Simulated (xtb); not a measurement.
# GFN1-xTB run of C6H12O (SMILES CCCC(=O)CC)

We compute a structure relaxation of C6H12O. 

The calculation is run with xtb 6.7.1 later snapshot.

7 further runs of the same task are left out: 7 set aside as unsound or not needed.

**1. The system as given**

C6H12O has 19 atoms, charge 0, and is taken as a singlet. As SMILES, `CCCC(=O)CC`. The shape is that of a GFN2-xTB optimisation. This is one conformer, not always the lowest. The run starts from this shape.

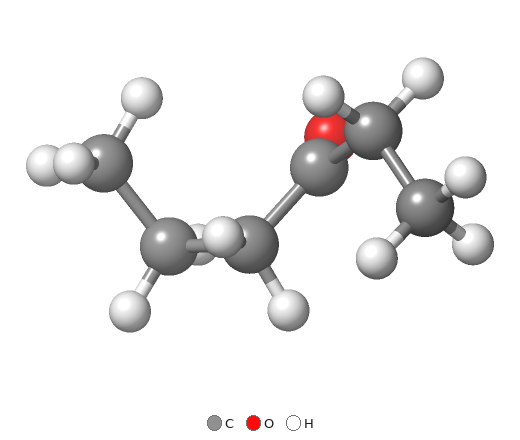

Viewed from a chosen angle; carbon grey, oxygen red, hydrogen white.

**2. A geometry optimisation at GFN1-xTB**

File xtb.inp:

```
$chrg 0
$spin 0
$end
```

File mol.xyz:

```xyz
19

C     -0.81205000    -2.39337000     0.59497000
C      0.53294000    -1.91116000     0.06584000
C      0.66485000    -0.39239000     0.17850000
C     -0.22629000     0.33503000    -0.80779000
O     -0.56885000    -0.14938000    -1.85670000
C     -0.65696000     1.72749000    -0.39100000
C      0.52049000     2.64430000    -0.06605000
H     -1.62299000    -1.94455000     0.02633000
H     -0.88998000    -3.47413000     0.50663000
H     -0.93248000    -2.12495000     1.64325000
H      1.34036000    -2.38694000     0.62633000
H      0.63118000    -2.19318000    -0.98342000
H      1.69206000    -0.09756000    -0.05536000
H      0.44416000    -0.06350000     1.19502000
H     -1.29902000     1.63021000     0.48836000
H     -1.24919000     2.15704000    -1.20110000
H      0.15697000     3.64086000     0.17300000
H      1.08728000     2.27560000     0.78464000
H      1.18754000     2.72059000    -0.92145000
```

The run is started by

```console
$ xtb mol.xyz -I xtb.inp --gfn 1 --opt vtight | tee mol.out
```

What it wrote:

```text
* xtb version 6.7.1
[...]
          :  # basis functions                  52          :
[...]
          :  # electrons                        42          :
[...]
          :  Hamiltonian                  GFN1-xTB          :
[...]
          :  net charge                          0          :
          :  unpaired electrons                  0          :
[...]
   *** convergence criteria satisfied after 9 iterations ***
[...]
   *** GEOMETRY OPTIMIZATION CONVERGED AFTER 22 ITERATIONS ***
[...]
   *** convergence criteria satisfied after 3 iterations ***
[...]
         ::                     SUMMARY                     ::
         :::::::::::::::::::::::::::::::::::::::::::::::::::::
         :: total energy             -23.867334453843 Eh    ::
         :: gradient norm              0.000112900997 Eh/a0 ::
         :: HOMO-LUMO gap              4.327058694279 eV    ::
         ::.................................................::
         :: SCC energy               -24.161666635291 Eh    ::
         :: -> electrostatic           0.048548945600 Eh    ::
         :: repulsion energy           0.301507887602 Eh    ::
         :: dispersion energy         -0.007175706154 Eh    ::
         :: halogen bond corr.         0.000000000000 Eh    ::
         :: add. restraining           0.000000000000 Eh    ::
         :: total charge               0.000000000000 e     ::
         :::::::::::::::::::::::::::::::::::::::::::::::::::::
[...]
        21        2.0000           -0.4362351             -11.8706 (HOMO)
        22                         -0.2772186              -7.5435 (LUMO)
[...]
     #   Z sym  total        # sym  WBO       # sym  WBO       # sym  WBO
 ---------------------------------------------------------------------------
     1   6      3.996 --     2      1.019    10      0.988     9      0.987
                             8      0.986
     2   6      3.995 --     1      1.019     3      1.000    11      0.981
                            12      0.977
     3   6      3.996 --     2      1.000     4      0.983    14      0.970
                            13      0.948
     4   6      3.840 --     5      1.810     3      0.983     6      0.979
     5   8      2.014 --     4      1.810
     6   6      3.996 --     7      1.004     4      0.979    16      0.975
                            15      0.958
     7   6      3.996 --     6      1.004    19      0.988    18      0.987
                            17      0.986
     8   1      1.006 --     1      0.986
[...]
          | TOTAL ENERGY              -23.867334453843 Eh   |
          | GRADIENT NORM               0.000112900997 Eh/α |
          | HOMO-LUMO GAP               4.327058694279 eV   |
           -------------------------------------------------
[...]
```

Standard error:

```text
normal termination of xtb
```

Wall time 0.33 s (1 thread of Arm Neoverse V1, shared host).

Steps, from the record of the run:

```
step  energy from the first frame kept (eV)
   0                                 0.0000
   1                                -0.0045
   2                                -0.0053
   3                                -0.0056
   4                                -0.0058
   5                                -0.0060
   6                                -0.0063
   7                                -0.0065
   8                                -0.0066
   9                                -0.0066
  10                                -0.0067
  11                                -0.0068
  12                                -0.0068
  13                                -0.0069
  14                                -0.0069
  15                                -0.0070
  16                                -0.0071
  17                                -0.0071
  18                                -0.0071
  19                                -0.0072
  20                                -0.0072
  21                                -0.0072
```

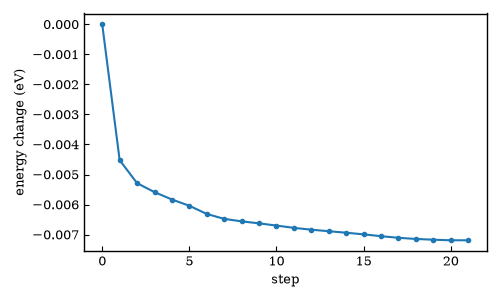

Energy along the run.

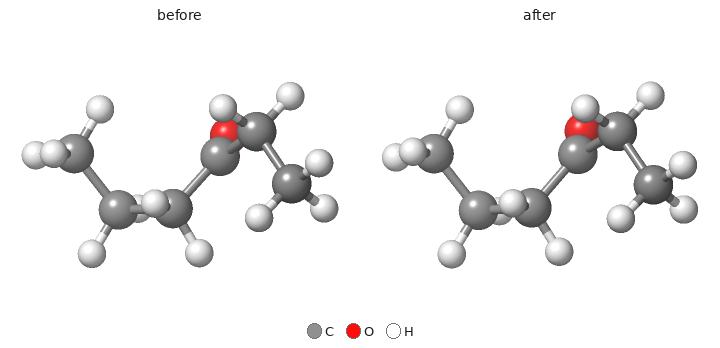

Before and after, at one scale.

After the run. Some bond lengths: C1–C2 1.527 Å, C2–C3 1.533 Å, C3–C4 1.517 Å, C4–O5 1.203 Å, C4–C6 1.519 Å, C6–C7 1.530 Å, C1–H8 1.090 Å, C1–H9 1.090 Å, C1–H10 1.091 Å, C2–H11 1.094 Å, C2–H12 1.094 Å, C3–H13 1.095 Å, C3–H14 1.093 Å, C6–H15 1.094 Å, C6–H16 1.093 Å, C7–H17 1.090 Å. Some angles: C1–C2–C3 111.7°, C2–C3–C4 111.7°, C3–C4–O5 122.2°, C3–C4–C6 116.3°, O5–C4–C6 121.5°, C4–C6–C7 113.2°, C1–C2–H11 109.7°, C1–C2–H12 109.5°, C3–C2–H11 109.0°, C3–C2–H12 108.8°.

**3. Outcome**

Level: GFN1-xTB.

```
               quantity          value
total energy at the end   -23.86733 Eh
          dipole moment         3.88 D
            HOMO energy      -11.87 eV
            LUMO energy       -7.54 eV
          HOMO–LUMO gap        4.33 eV
      dispersion energy  -18.84 kJ/mol
```

At the final geometry: Some bond lengths: C1–C2 1.527 Å, C2–C3 1.533 Å, C3–C4 1.517 Å, C4–O5 1.203 Å, C4–C6 1.519 Å, C6–C7 1.530 Å, C1–H8 1.090 Å, C1–H9 1.090 Å, C1–H10 1.091 Å, C2–H11 1.094 Å, C2–H12 1.094 Å, C3–H13 1.095 Å, C3–H14 1.093 Å, C6–H15 1.094 Å, C6–H16 1.093 Å, C7–H17 1.090 Å. Some angles: C1–C2–C3 111.7°, C2–C3–C4 111.7°, C3–C4–O5 122.2°, C3–C4–C6 116.3°, O5–C4–C6 121.5°, C4–C6–C7 113.2°, C1–C2–H11 109.7°, C1–C2–H12 109.5°, C3–C2–H11 109.0°, C3–C2–H12 108.8°. The optimisation took 22 steps and changed the energy by -0.007 eV. Mulliken charges run from -0.49 on O5 to +0.40 on C4.
